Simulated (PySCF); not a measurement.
Single-point calculation, with input and output: C3H9La

System: C3H9La (La(CH3)3).
Method: RKS r2SCAN, La def2-SVP with ECP46, C def2-SVP, H def2-SVP; non-relativistic Hamiltonian with a scalar-relativistic core potential; density fitting (PySCF 2.14.0).

It belongs to a series of runs on one base structure; here: the relaxed geometry in its symmetry frame.

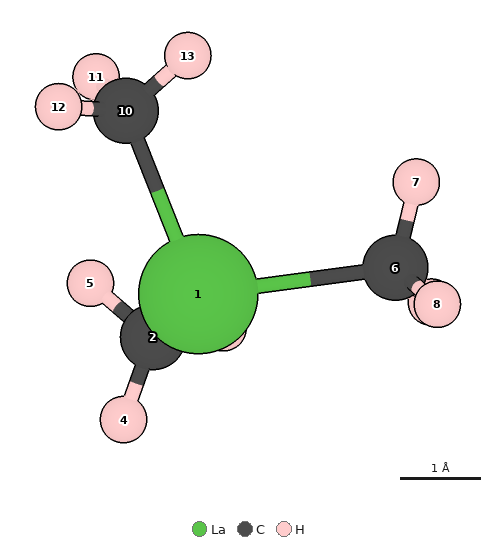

The structure (ball-and-stick view, seen at a tilt; atoms are numbered from 1 in the order of the input). Sticks mark near contacts.

**Key numbers**

```csv
quantity,value
outcome,converged
total energy,−151.109818 hartree
HOMO,−5.01 eV
LUMO,−1.72 eV
dipole moment,4.90 D
hardware,"2 threads of AMD EPYC (Zen 3), 32 GiB of memory available, shared host"
wall time,6.2 s (CPU time 12 s)
peak memory,2.2 GiB
```

**Input file**
```python
mol = gto.M(atom='''
La    -0.00000     0.00000     0.26335
C      2.27299     0.00011    -0.77458
H      2.34875     0.76044    -1.57709
H      3.09343     0.21468    -0.05934
H      2.50436    -0.97872    -1.23979
C     -1.13659     1.96842    -0.77458
H     -1.83294     1.65386    -1.57709
H     -1.73264     2.57165    -0.05934
H     -0.40458     2.65820    -1.23979
C     -1.13640    -1.96852    -0.77458
H     -0.51582    -2.41430    -1.57709
H     -1.36080    -2.78633    -0.05934
H     -2.09978    -1.67948    -1.23979''',
    basis={'La': 'def2-SVP', 'C': 'def2-SVP', 'H': 'def2-SVP'},
    ecp={'La': 'def2-SVP'},
    charge=0, spin=0)
mf = dft.RKS(mol, xc='R2SCAN')
mf.grids.atom_grid = (50, 194)  # f atoms: at least (60, 302), unpruned
mf = mf.density_fit()  # La def2-universal-JKFIT, C def2-universal-JKFIT, H def2-universal-JKFIT
mf.conv_tol = 1e-08; mf.max_cycle = 55
mf.kernel(dm0)
```

The script is an equivalent of the set-up of the self-consistent field. The run itself was carried out by a driver, which started from the orbitals of the step before it where there was one and computed the further properties.

Launch command:
```bash
OMP_NUM_THREADS=2 python <driver script>
```

**The program's output**
```
init E= -152.941593733661
  HOMO = -0.250355923070732  LUMO = -0.11432021134689  gap/eV = 3.70172
cycle= 1 E= -151.090022337145  delta_E= 1.85  |g|= 0.272  |ddm|= 3.38
  HOMO = -0.146455313091988  LUMO = -0.045873785585961  gap/eV = 2.73696
cycle= 2 E= -151.085546188435  delta_E= 0.00448  |g|= 0.289  |ddm|= 0.749
  HOMO = -0.186743338978231  LUMO = -0.0602532756464189  gap/eV = 3.44197
cycle= 3 E= -151.107799359156  delta_E= -0.0223  |g|= 0.0804  |ddm|= 0.412
  HOMO = -0.184090546974009  LUMO = -0.0662845102917089  gap/eV = 3.20567
cycle= 4 E= -151.109318461608  delta_E= -0.00152  |g|= 0.036  |ddm|= 0.165
  HOMO = -0.183926258465289  LUMO = -0.0628977974425684  gap/eV = 3.29335
cycle= 5 E= -151.109814410778  delta_E= -0.000496  |g|= 0.00276  |ddm|= 0.0718
  HOMO = -0.184133276154991  LUMO = -0.0632565110985741  gap/eV = 3.28922
cycle= 6 E= -151.109817496153  delta_E= -3.09e-06  |g|= 0.000434  |ddm|= 0.00678
  HOMO = -0.18414887102615  LUMO = -0.0632820717896099  gap/eV = 3.28895
cycle= 7 E= -151.109817549608  delta_E= -5.35e-08  |g|= 0.000146  |ddm|= 0.000837
  HOMO = -0.18414743180632  LUMO = -0.0632684646598456  gap/eV = 3.28928
cycle= 8 E= -151.109817556941  delta_E= -7.33e-09  |g|= 2.32e-05  |ddm|= 0.000316
  HOMO = -0.18415147108829  LUMO = -0.0632702878646789  gap/eV = 3.28934
Extra cycle  E= -151.109817556926  delta_E= 1.53e-11  |g|= 2.5e-05  |ddm|= 5.9e-05
converged SCF energy = -151.109817556926
```

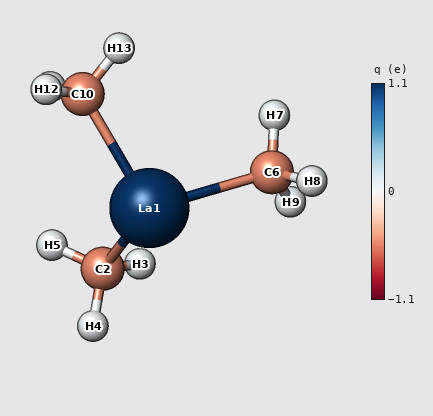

Mulliken charges, as the colour of each atom (ball-and-stick view, seen at a tilt; atoms are numbered from 1 in the order of the input). By element: La +1.08, C −0.53 and H +0.04 to +0.06 e.
